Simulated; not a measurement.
# Simulated STM of Ir(110)-(2x1)-Se, longbridge site

Aim: Tersoff-Hamann images and vacuum spectra of Ir(110)-(2x1)-Se, longbridge site.

Main program and level: unnamed code; plane-wave DFT, PBE, built-in PAW, in the first sound run; inputs show where later runs differ.

## (1) Starting point

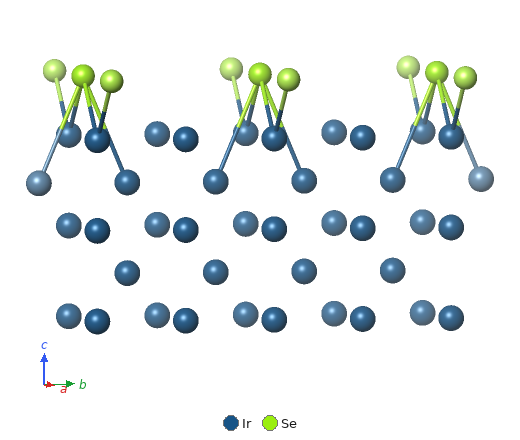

The cell as given, from the side, with the c axis up (iridium blue, selenium green). 1×2×1 cells are drawn. Some periodic images of atoms are drawn too.

The cell holds 11 atoms: 10 Ir and 1 Se. Its edges and angles: a = 3.840 Å, b = 5.431 Å, c = 24.274 Å, α = 90.0°, β = 90.0°, γ = 90.0°. Vacuum lies along c.

## (2) Relaxing the slab

The structure is relaxed first, because levels and dipoles at a surface follow the positions of the outer atoms.

The input, input.yaml:

```yaml
crystal:
  lattice:
    - [3.84, 0.0, 0.0]
    - [0.0, 5.4305800795, 0.0]
    - [0.0, 0.0, 24.2739964731]
  atoms:
    - { symbol: Ir, position: [0.0, 0.0, 0.3501689559] }
    - { symbol: Ir, position: [0.0, 0.5, 0.3501689559] }
    - { symbol: Ir, position: [0.5, 0.25, 0.4060989722] }
    - { symbol: Ir, position: [0.5, 0.75, 0.4060989722] }
    - { symbol: Ir, position: [0.0, 0.0, 0.4620289886] }
    - { symbol: Ir, position: [0.0, 0.5, 0.4620289886] }
    - { symbol: Ir, position: [0.5, 0.25, 0.517959005] }
    - { symbol: Ir, position: [0.5, 0.75, 0.517959005] }
    - { symbol: Ir, position: [0.0, 0.0, 0.5738890213] }
    - { symbol: Ir, position: [0.0, 0.5, 0.5738890213] }
    - { symbol: Se, position: [0.5, 0.0, 0.6498310441] }
kpoints:
  mp_grid: { grid: [7, 5, 1] }
hamiltonian:
  xc: pbe
scf:
  occupations: { method: fermi_dirac, width: 0.1 }
  convergence: { dr2_threshold: 1.0e-08 }
efield:
  axis: 3
  dipole_correction: true
  ramp_position: 0.97
  ramp_width: 0.06
relax:
  f_tol: 0.015
  max_steps: 90
  constraints: [{ sites: [0, 1, 2, 3] }]
output:
  write_potential: true
  write_density: true
  volumetric_format: npy
```

Launch:

```
> dft run input.yaml --threads 4 --pin off --max-ram 6144MiB --backend cpu --events-out ev --progress --plain --runs-dir out
```

Numbers of over 12 decimals in the logs are rounded to 6 here.

Output:

```text
Engine: dft, x86_64-unknown-linux-gnu
Pseudopotentials: kind: paw
Pseudopotential: Ir, paw, valence charge 17, recommended cutoff 420 eV (normal), Ir.paw
Pseudopotential: Se, paw, valence charge 16, recommended cutoff 420 eV (normal), Se.paw
Functional definition: PBE
  parameter kappa = 0.804
  parameter beta = 0.066725
  exchange = pbe_x(kappa = kappa, mu = beta*pi^2/3)
  correlation = pbe_c(beta = beta)
Crystal: 11 atoms, lattice volume = 506.196 Å³
Basis set: ecut = 420 eV, 9923 PW (Γ), exchange–correlation on 54×80×360 points (8 copies of the dense FFT grid, shifted against one another)
Bands: 112, of which v1, the nominal top of the filled ones, is band 93 counted from 1 (92 counted from 0)
Symmetry: 4 space group operations
Space group: Pmm2 (ITA 25), of the structure as read, at distance tolerance 8.0e-5 Å
k-points: 12 of 35
Non-local potential: Ir, projectors of the file, l = 0: 3, l = 1: 2, l = 2: 2, l = 3: 1
Non-local potential: Se, projectors of the file, l = 0: 2, l = 1: 2, l = 2: 3, l = 3: 1
PAW form: soft (Blöchl's): semilocal exchange-correlation on the pseudo side does not see the compensation charge
PAW one-centre angular grid: Ir, 590 points (default); XC on 64 Gauss nodes
PAW one-centre angular grid: Se, 590 points (default); XC on 64 Gauss nodes
Initial density: superposition of atomic densities (neutral atoms: chi_scale 0, normalization atom), corrected by the library's trained network
Initial wavefunctions: pseudopotential atomic-orbital guess
Functional: x = pbe(κ = 0.804, μ = 0.219515), c = pbe(β = 0.066725)
SCF iter   1: F=—  HF=-124815.924628 eV  |F-HF|=—  |Δ(HF+E_count)|=         —  Δρ=6.12e-3  dr2=7.92e-1  ethr=1.77e-3  p=-0.018 e·Å  D=-6.27e-3 V/Å  ΔV_dip=0.15 eV  dr2_dipole=1.06e-1  V_vac-E_F(+/−)=4.98/4.83 eV  ⟨swp⟩=7.8  Hψ=5664  notcnv=0  defer=8
efield: sawtooth ramp at fractional position 0.9700 (set: `efield.ramp_position`, or a place that a band, a saddle search or an elastic batch's reference lends), width 0.0600; the density the first Hamiltonian is built on has a dipole p = -0.018 e·Å; the dipole correction subtracts the counter field D = -6.27e-3 V/Å, which shifts the + side's vacuum level by +0.15 eV against the − side's; the planar-averaged density in the ramp window peaks in size at 1.4e-5 e/Å³
preconditioner: auto → LDOS  [metal: Δε(μ)=0.009 eV  Ē_g=6.033 eV  σ=0.100 eV  W_gap=0.02  n_scr=108 (ndim 8)  ℏωp=16.2 eV  f_vac=0.600  D(μ)=14.74/eV (n_scr^D=108)  β→1.0]
SCF iter   2: F=—  HF=-124815.915640 eV  |F-HF|=—  |Δ(HF+E_count)|=   8.99e-3  Δρ=2.42e-3  dr2=3.62e-2  ethr=4.26e-4  p=-0.019 e·Å  D=-6.77e-3 V/Å  ΔV_dip=0.16 eV  dr2_dipole=4.44e-3  V_vac-E_F(+/−)=5.22/5.05 eV  ⟨swp⟩=2.3  Hψ=1670  notcnv=0  defer=23
SCF iter   3: F=—  HF=-124815.910569 eV  |F-HF|=—  |Δ(HF+E_count)|=   5.07e-3  Δρ=8.99e-4  dr2=6.51e-3  ethr=1.95e-5  p=-0.017 e·Å  D=-6.11e-3 V/Å  ΔV_dip=0.15 eV  dr2_dipole=4.95e-5  V_vac-E_F(+/−)=5.20/5.05 eV  ⟨swp⟩=3.3  Hψ=3012  notcnv=0  defer=23
SCF iter   4: F=—  HF=-124815.909406 eV  |F-HF|=—  |Δ(HF+E_count)|=   1.16e-3  Δρ=2.35e-4  dr2=6.63e-4  ethr=3.50e-6  p=-0.015 e·Å  D=-5.48e-3 V/Å  ΔV_dip=0.13 eV  dr2_dipole=9.77e-7  V_vac-E_F(+/−)=5.21/5.08 eV  ⟨swp⟩=2.0  Hψ=1895  notcnv=0  defer=23
SCF iter   5: F=—  HF=-124815.909365 eV  |F-HF|=—  |Δ(HF+E_count)|=   4.13e-5  Δρ=8.24e-5  dr2=1.46e-4  ethr=3.57e-7  p=-0.015 e·Å  D=-5.35e-3 V/Å  ΔV_dip=0.13 eV  dr2_dipole=5.80e-6  V_vac-E_F(+/−)=5.22/5.09 eV  ⟨swp⟩=2.8  Hψ=2173  notcnv=0  defer=23
SCF iter   6: F=—  HF=-124815.909373 eV  |F-HF|=—  |Δ(HF+E_count)|=   7.86e-6  Δρ=2.92e-5  dr2=1.95e-5  ethr=7.86e-8  p=-0.015 e·Å  D=-5.19e-3 V/Å  ΔV_dip=0.13 eV  dr2_dipole=1.86e-6  V_vac-E_F(+/−)=5.22/5.09 eV  ⟨swp⟩=2.2  Hψ=1856  notcnv=0  defer=23
SCF iter   7: F=—  HF=-124815.909382 eV  |F-HF|=—  |Δ(HF+E_count)|=   9.67e-6  Δρ=8.84e-6  dr2=1.23e-6  ethr=1.05e-8  p=-0.014 e·Å  D=-5.10e-3 V/Å  ΔV_dip=0.12 eV  dr2_dipole=7.04e-8  V_vac-E_F(+/−)=5.22/5.09 eV  ⟨swp⟩=2.0  Hψ=1895  notcnv=0  defer=23
SCF iter   8: F=—  HF=-124815.909104 eV  |F-HF|=—  |Δ(HF+E_count)|=   2.78e-4  Δρ=3.44e-6  dr2=1.05e-7  ethr=6.64e-10  p=-0.014 e·Å  D=-5.07e-3 V/Å  ΔV_dip=0.12 eV  dr2_dipole=2.35e-11  V_vac-E_F(+/−)=5.22/5.09 eV  ⟨swp⟩=2.0  Hψ=1989  notcnv=0  defer=23
SCF iter   9: F=—  HF=-124815.909104 eV  |F-HF|=—  |Δ(HF+E_count)|=   4.85e-8  Δρ=1.24e-6  dr2=1.07e-8  ethr=5.65e-11  p=-0.014 e·Å  D=-5.07e-3 V/Å  ΔV_dip=0.12 eV  dr2_dipole=2.20e-11  V_vac-E_F(+/−)=5.22/5.09 eV  ⟨swp⟩=2.7  Hψ=2215  notcnv=0  defer=23
SCF iter  10: F=-124815.909104 eV  HF=-124815.909104 eV  |F-HF|=5.20e-9  |Δ(HF+E_count)|=   4.12e-8  Δρ=4.09e-7  dr2=1.80e-9  ethr=5.38e-12  p=-0.014 e·Å  D=-5.06e-3 V/Å  ΔV_dip=0.12 eV  dr2_dipole=5.34e-11  V_vac-E_F(+/−)=5.22/5.09 eV  ⟨swp⟩=9.6  Hψ=8979  notcnv=0
SCF 1 converged in 10 iterations: F = -124815.909104 eV  dr2 = 1.80e-9
  greatest PAW one-centre occupation: 1.000 electrons in one spin orbital (limit 2), on the Ir atom at site 4 (counted from 0), in its partial waves of l = 0
relax step   1: F+E_penalty+E_count = -124815.90910408 eV  Δ(F+E_penalty+E_count) = +0.000e0 eV  max|allowed force component| = 1.819e0 eV/Å  Δτ_max = 0.0000 Å  (10 SCF iters, accepted)
Initial density: handed on by an earlier stage of this run
Initial wavefunctions: those handed on with the density
iter 1 solved again at ethr=8.01e-4 eV; its pass at ethr=3.10e-3 eV (dr2=1.49e0 eV) is discarded
SCF iter   1: F=—  HF=-124816.343166 eV  |F-HF|=—  |Δ(HF+E_count)|=         —  Δρ=8.67e-3  dr2=1.31e0  ethr=8.01e-4  p=-0.014 e·Å  D=-5.06e-3 V/Å  ΔV_dip=0.12 eV  dr2_dipole=3.64e-1  V_vac-E_F(+/−)=5.19/5.07 eV  ⟨swp⟩=1.8  Hψ=4570  notcnv=0  defer=30
efield: sawtooth ramp at fractional position 0.9700 (set: `efield.ramp_position`, or a place that a band, a saddle search or an elastic batch's reference lends), width 0.0600; the density the first Hamiltonian is built on has a dipole p = -0.014 e·Å; the dipole correction subtracts the counter field D = -5.06e-3 V/Å, which shifts the + side's vacuum level by +0.12 eV against the − side's; the planar-averaged density in the ramp window peaks in size at 4.4e-6 e/Å³
preconditioner: auto → LDOS  [metal: Δε(μ)=0.031 eV  Ē_g=6.184 eV  σ=0.100 eV  W_gap=0.08  n_scr=108 (ndim 8)  ℏωp=16.2 eV  f_vac=0.606  D(μ)=14.76/eV (n_scr^D=108)  β→1.0]
SCF iter   2: F=—  HF=-124816.299693 eV  |F-HF|=—  |Δ(HF+E_count)|=   4.35e-2  Δρ=2.88e-3  dr2=7.28e-2  ethr=7.04e-4  p=0.002 e·Å  D=7.82e-4 V/Å  ΔV_dip=-0.02 eV  dr2_dipole=2.81e-5  V_vac-E_F(+/−)=5.04/5.06 eV  ⟨swp⟩=2.6  Hψ=2038  notcnv=0  defer=30
[...]
SCF iter   8: F=—  HF=-124816.323611 eV  |F-HF|=—  |Δ(HF+E_count)|=   1.51e-7  Δρ=2.22e-6  dr2=4.42e-8  ethr=2.57e-10  p=0.009 e·Å  D=3.15e-3 V/Å  ΔV_dip=-0.08 eV  dr2_dipole=7.56e-9  V_vac-E_F(+/−)=4.95/5.03 eV  ⟨swp⟩=1.7  Hψ=1616  notcnv=0  defer=26
SCF iter   9: F=-124816.323611 eV  HF=-124816.323611 eV  |F-HF|=9.72e-9  |Δ(HF+E_count)|=   2.05e-8  Δρ=7.02e-7  dr2=3.28e-9  ethr=5.38e-12  p=0.009 e·Å  D=3.14e-3 V/Å  ΔV_dip=-0.08 eV  dr2_dipole=3.24e-11  V_vac-E_F(+/−)=4.95/5.03 eV  ⟨swp⟩=10.1  Hψ=9529  notcnv=0
SCF 3 converged in 9 iterations: F = -124816.323611 eV  dr2 = 3.28e-9
relax step   3: F+E_penalty+E_count = -124816.32361083 eV  Δ(F+E_penalty+E_count) = -4.098e-2 eV  max|allowed force component| = 2.296e-1 eV/Å  Δτ_max = 0.0574 Å  (9 SCF iters, accepted)
[...]
relax step   4: F+E_penalty+E_count = -124816.32480256 eV  Δ(F+E_penalty+E_count) = -1.192e-3 eV  max|allowed force component| = 1.825e-1 eV/Å  Δτ_max = 0.0280 Å  (8 SCF iters, accepted)
[...]
relax step   5: F+E_penalty+E_count = -124816.32691688 eV  Δ(F+E_penalty+E_count) = -2.114e-3 eV  max|allowed force component| = 2.114e-2 eV/Å  Δτ_max = 0.0115 Å  (8 SCF iters, accepted)
SCF iter   1: F=—  HF=-124816.327204 eV  |F-HF|=—  |Δ(HF+E_count)|=         —  Δρ=1.28e-4  dr2=7.80e-5  ethr=7.94e-7  p=0.008 e·Å  D=2.78e-3 V/Å  ΔV_dip=-0.07 eV  dr2_dipole=2.10e-7  V_vac-E_F(+/−)=4.95/5.01 eV  ⟨swp⟩=2.0  Hψ=2227  notcnv=0  defer=26
efield: sawtooth ramp at fractional position 0.9700 (set: `efield.ramp_position`, or a place that a band, a saddle search or an elastic batch's reference lends), width 0.0600; the density the first Hamiltonian is built on has a dipole p = 0.008 e·Å; the dipole correction subtracts the counter field D = 2.78e-3 V/Å, which shifts the + side's vacuum level by -0.07 eV against the − side's; the planar-averaged density in the ramp window peaks in size at 3.9e-6 e/Å³
preconditioner: auto → LDOS  [metal: Δε(μ)=0.017 eV  Ē_g=6.183 eV  σ=0.100 eV  W_gap=0.04  n_scr=108 (ndim 8)  ℏωp=16.2 eV  f_vac=0.607  D(μ)=14.83/eV (n_scr^D=108)  β→1.0]
SCF iter   2: F=—  HF=-124816.327214 eV  |F-HF|=—  |Δ(HF+E_count)|=   9.40e-6  Δρ=4.15e-5  dr2=1.82e-5  ethr=4.20e-8  p=0.008 e·Å  D=2.85e-3 V/Å  ΔV_dip=-0.07 eV  dr2_dipole=1.55e-6  V_vac-E_F(+/−)=4.94/5.01 eV  ⟨swp⟩=2.3  Hψ=2308  notcnv=0  defer=26
SCF iter   3: F=—  HF=-124816.327225 eV  |F-HF|=—  |Δ(HF+E_count)|=   1.13e-5  Δρ=2.15e-5  dr2=5.06e-6  ethr=9.78e-9  p=0.008 e·Å  D=2.87e-3 V/Å  ΔV_dip=-0.07 eV  dr2_dipole=6.25e-8  V_vac-E_F(+/−)=4.94/5.01 eV  ⟨swp⟩=2.1  Hψ=2104  notcnv=0  defer=26
SCF iter   4: F=—  HF=-124816.326971 eV  |F-HF|=—  |Δ(HF+E_count)|=   2.54e-4  Δρ=5.54e-6  dr2=2.66e-7  ethr=2.72e-9  p=0.008 e·Å  D=2.87e-3 V/Å  ΔV_dip=-0.07 eV  dr2_dipole=7.88e-9  V_vac-E_F(+/−)=4.94/5.01 eV  ⟨swp⟩=2.8  Hψ=2122  notcnv=0  defer=26
SCF iter   5: F=—  HF=-124816.326971 eV  |F-HF|=—  |Δ(HF+E_count)|=   1.66e-7  Δρ=1.96e-6  dr2=4.07e-8  ethr=1.43e-10  p=0.008 e·Å  D=2.88e-3 V/Å  ΔV_dip=-0.07 eV  dr2_dipole=4.27e-10  V_vac-E_F(+/−)=4.94/5.01 eV  ⟨swp⟩=2.6  Hψ=2443  notcnv=0  defer=26
SCF iter   6: F=-124816.326971 eV  HF=-124816.326971 eV  |F-HF|=1.66e-8  |Δ(HF+E_count)|=   4.43e-8  Δρ=7.38e-7  dr2=4.01e-9  ethr=5.38e-12  p=0.008 e·Å  D=2.88e-3 V/Å  ΔV_dip=-0.07 eV  dr2_dipole=6.64e-13  V_vac-E_F(+/−)=4.94/5.01 eV  ⟨swp⟩=10.1  Hψ=9402  notcnv=0
SCF 6 converged in 6 iterations: F = -124816.326971 eV  dr2 = 4.01e-9
relax step   6: F+E_penalty+E_count = -124816.32697125 eV  Δ(F+E_penalty+E_count) = -5.437e-5 eV  max|allowed force component| = 4.332e-3 eV/Å  Δτ_max = 0.0023 Å  (6 SCF iters, accepted)
NSCF: frozen V_eff on 12 k-points
the band table was solved once a step of the walk had ended and its energy, with any forces and stress, was formed, with the checks that follow a solve (7028 applications of the Hamiltonian). They found nothing against the state; the energy, forces and stress were not computed again (output.eigenvalues in the input reference)
WARN: The output density's exchange-correlation potential varies sharply where the density is thin. Do not read a vacuum level from v_tot or v_xc, or from such a field of the output density. On a cell that repeats whose density bears no net charge and no dipole along the vacuum's axis use v_es (v_loc + v_h of the components); under efield.dipole_correction with no amplitude use v_es + v_field, which holds any externa [...]
SCF converged after 6 iterations
Free energy (F): -124816.326971 eV
Harris-Foulkes:  -124816.326971 eV  (|F-HF|=1.66e-8)
Internal energy: -124815.846136 eV  (E = F + TS)
E sigma→0 (E₀):  -124816.086554 eV
Entropy (-TS):   -0.480835 eV (-43.712 meV/atom)
Fermi energy:    4.234577 eV
Dipole field:    D = 0.002880 V/Å  (p = 0.008057 e·Å, saw-weighted, corrected)
Work function:   Φ+ = 4.9434 eV   Φ− = 5.0133 eV
Levels:          The Fermi level and band energies are counted from a zero that moves with the ramp; work functions are not
--- Per-component energies (eV) ---
  E_band       = -4866.523708
  E_kinetic    = 6332.784501
  E_local      = -298056.622910  (includes V_loc(G=0)·N_el)
  E_nonlocal   = 137.020347
  E_hartree    = 145953.052206
  E_xc         = -2772.205425
  E_vxc        = -3082.994071  (∫ρ·V_xc dr)
  E_paw        = -94147.220336  (= ΣΔE_a)
  E_vpaw       = -2103.116854  (= ΣTr[D̂ρ^β])
  E_aug_tail   = -0.000022  (compensation charges beyond the density's cutoff)
  E_efield     = 0.000012  (sawtooth field / dipole correction)
  E_vefield    = 0.297112  (∫n·V_field dr)
  E_ewald      = 117737.345492
  E_smearing   = -0.480835  (= −TS)
  E_closure    = -0.000000  (closes the sum)
  Σ components = -124816.326971   (vs F -124816.326971, Δ=0.00e0)
--- Forces (eV/Å), atoms counted from 1 ---
  atom   1  Ir     0.00000000     0.00000000     1.15551853
  atom   2  Ir     0.00000000     0.00000000     1.18792544
  atom   3  Ir     0.00000000    -0.09245190    -1.17050063
  atom   4  Ir     0.00000000     0.09245190    -1.17050063
  atom   5  Ir     0.00000000     0.00000000    -0.00433161
  atom   6  Ir     0.00000000     0.00000000     0.00183193
  atom   7  Ir     0.00000000    -0.00232275    -0.00058564
  atom   8  Ir     0.00000000     0.00232275    -0.00058564
  atom   9  Ir     0.00000000     0.00000000    -0.00168206
  atom  10  Ir     0.00000000     0.00000000     0.00101089
  atom  11  Se     0.00000000     0.00000000     0.00192212
  max |Σ_I F_I| component: 2.27e-5 eV/Å
--- Band table (eV; the first three rows and the last of 12) ---
  k-point 0: bands = [... 89 lower, 4.1314, 4.2201, 4.2525, 4.6371, 4.7760, 4.8391, 4.8677, 4.8833, ... 15 higher]
  k-point 1: bands = [... 89 lower, 3.9591, 4.1191, 4.3231, 4.3503, 4.4332, 4.5648, 4.7373, 4.7752, ... 15 higher]
  k-point 2: bands = [... 89 lower, 3.7691, 3.8027, 3.9063, 4.1299, 4.1829, 4.3462, 4.3842, 4.5526, ... 15 higher]
  k-point 11: bands = [... 89 lower, 3.1055, 3.4192, 3.7674, 3.8445, 3.9551, 4.1175, 4.2053, 4.3000, ... 15 higher]
--- Relaxed structure (6 steps of the walk, 6 accepted, 0 SCFs on fresh bases) ---
  F+E_penalty+E_count = -124816.32697125 eV   max|allowed force component| = 4.332e-3 eV/Å
  atoms:
    - { symbol: Ir, position: [0.0, 0.0, 0.3501689559] }
    - { symbol: Ir, position: [0.0, 0.5, 0.3501689559] }
    - { symbol: Ir, position: [0.5, 0.25, 0.4060989722] }
    - { symbol: Ir, position: [0.5, 0.75, 0.4060989722] }
    - { symbol: Ir, position: [0.0, 0.0, 0.461369] }
    - { symbol: Ir, position: [0.0, 0.5, 0.460524] }
    - { symbol: Ir, position: [0.5, 0.250460, 0.519591] }
    - { symbol: Ir, position: [0.5, 0.749540, 0.519591] }
    - { symbol: Ir, position: [0.0, 0.0, 0.575868] }
    - { symbol: Ir, position: [0.0, 0.5, 0.569124] }
    - { symbol: Se, position: [0.5, 0.0, 0.639653] }
```

The job ended after 70 s (4 threads of Intel Xeon Platinum 8488C (Sapphire Rapids), shared host; peak memory 1.6 GiB; 4.4 min of CPU time).

Relaxation path:

| step | energy less that of the first step (eV) | largest force component (eV/Å) |
| --- | --- | --- |
| 1 | 0.0000 | 1.8194 |
| 2 | -0.3735 | 0.8497 |
| 3 | -0.4145 | 0.2296 |
| 4 | -0.4157 | 0.1825 |
| 5 | -0.4178 | 0.0211 |
| 6 | -0.4179 | 0.0043 |

The run keeps the 4 symmetry operations that it works with, so distortions that break them were not tested.

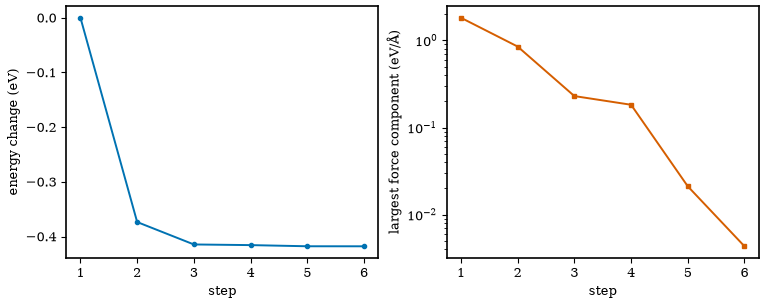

Energy and largest force along the relaxation.

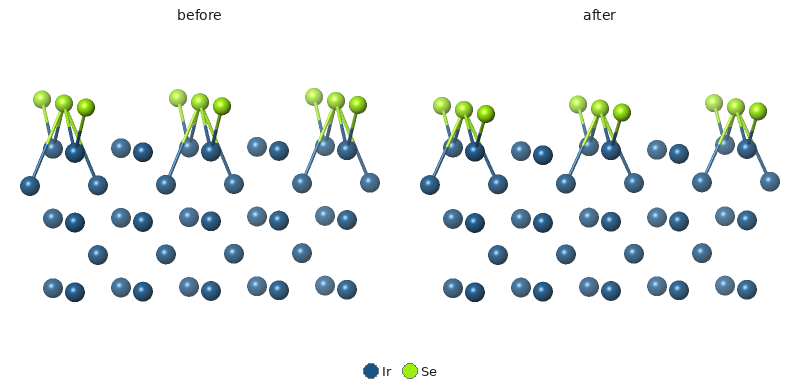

Before and after, at one scale.

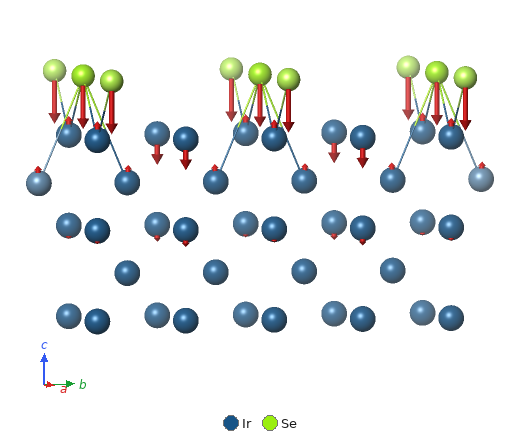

Displacements in the relaxation, exaggerated; the longest in the cell stands for 0.25 Å. 1×2×1 cells are drawn. Some periodic images of atoms are drawn too.

The atoms that moved most (Å):

| atom | dx | dy | dz | length |
| --- | --- | --- | --- | --- |
| Se11 | 0.000 | 0.000 | -0.247 | 0.247 |
| Ir10 | 0.000 | 0.000 | -0.116 | 0.116 |
| Ir9 | 0.000 | 0.000 | 0.048 | 0.048 |
| Ir7 | 0.000 | 0.002 | 0.040 | 0.040 |
| Ir8 | 0.000 | -0.002 | 0.040 | 0.040 |
| Ir6 | 0.000 | 0.000 | -0.037 | 0.037 |
| Ir5 | 0.000 | 0.000 | -0.016 | 0.016 |

This step gave:

```yaml
energy_at_zero_smearing: -124816.0866 eV
work_function_upper_face: 4.943 eV
work_function_lower_face: 5.013 eV
dipole_along_the_normal: 0.008057 e·Å
step_between_the_vacuum_levels: -0.06992 eV
```

The relaxation took 6 steps and lowered the energy by 0.42 eV; the largest force on the free atoms ends at 0.0043 eV/Å.

The work function of the upper face is 4.94 eV.

(Continued in part 2 of 3.)

[Logs are printed without paths, hosts, clocks, repeated set-up lines and the standing remarks that a program may print on its own settings, such as how far it seeks lower states.]

[Hosts, paths, dates, database ids (printed as entryN), source tags and the programs' standing remarks are cut or masked in the printed files.]
